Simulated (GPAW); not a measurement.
Two runs on BiAs (buckled honeycomb monolayer).

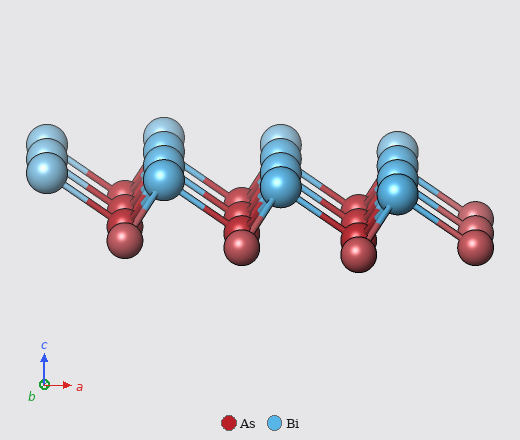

The structure (arsenic red, bismuth blue). 3×3×1 cells are drawn. Some periodic images of atoms are drawn too.

The cell holds 2 atoms: 1 As and 1 Bi. Its edges and angles: a = 3.882 Å, b = 3.882 Å, c = 12.500 Å, α = 90.0°, β = 90.0°, γ = 120.0°. Vacuum lies along c.

```xyz
2
Lattice="3.8825 0.0000 0.0000 -1.9412 3.3623 0.0000 0.0000 0.0000 12.5000" Properties=species:S:1:pos:R:3
As    0.0000    2.2415    5.4775
Bi    1.9412    1.1208    7.0225
```

The structure was relaxed with LDA. The runs that relaxed it are not among those shown. Spin-orbit coupling is left out unless a run names it.

The first (GPAW, one-shot HSE06 on LDA, PAW, 6×6×1 mesh, static) moved the gap on the mesh from 1.16 eV to 1.79 eV.

Question: What gap does the second give (GPAW, G0W0 on LDA, extrapolated in the cutoff, PAW, 6×6×1 mesh, screening to 80 eV, full frequency, Hilbert transform)?

2.21 eV, that is +0.43 eV from the first. The hybrid holds a fixed share of exchange, while G0W0 computes the screening of this system.

These stock PAW sets were not made for GW; the filled d or f shell of As lies in the frozen core, which bears on start and correction.

In the G0W0, extrapolated in the cutoff run levels were corrected at 1 k point alone, so a gap called «on the mesh» is the least over those, and an edge elsewhere would be missed.

Wall times in the study that this comes from, which may hold more runs than are used here (GPAW, BiAs, 2 atoms, cutoff 450 eV), on shared hosts:

| run | level | k-mesh | bands | screening cutoff | frequencies | hardware | wall time |
| --- | --- | --- | --- | --- | --- | --- | --- |
| SCF | LDA | 9×9×1 | – | – | – | 8 MPI ranks of Intel Xeon at 2.60GHz (Ice Lake) | 5.7 s |
| states at fixed density | LDA | 6×6×1 | 275 | – | – | 7 MPI ranks of Intel Xeon at 2.60GHz (Ice Lake) | 32 s |
| hybrid levels | HSE06 on LDA | 6×6×1 | – | – | – | 8 MPI ranks of Intel Xeon at 2.60GHz (Ice Lake) | 4 s |
| G0W0 | LDA | 6×6×1 | – | 80 eV | full frequency | 8 MPI ranks of Intel Xeon at 2.60GHz (Ice Lake) | 98 s |

Each time is that of one step. Some steps read the files of earlier runs, which need not all be listed here.

[Paths, hosts, dates, memory and timing lines, banners, echoed tables and standing remarks are left out of the program output.]

[Logs are printed without paths, hosts, clocks, repeated set-up lines and the standing remarks that a program may print on its own settings, such as how far it seeks lower states.]

[Runs of the session that timed out or met a known fault of the program may be left out.]

[Hosts, paths, dates, database ids (printed as entryN), source tags and the programs' standing remarks are cut or masked in the printed files.]
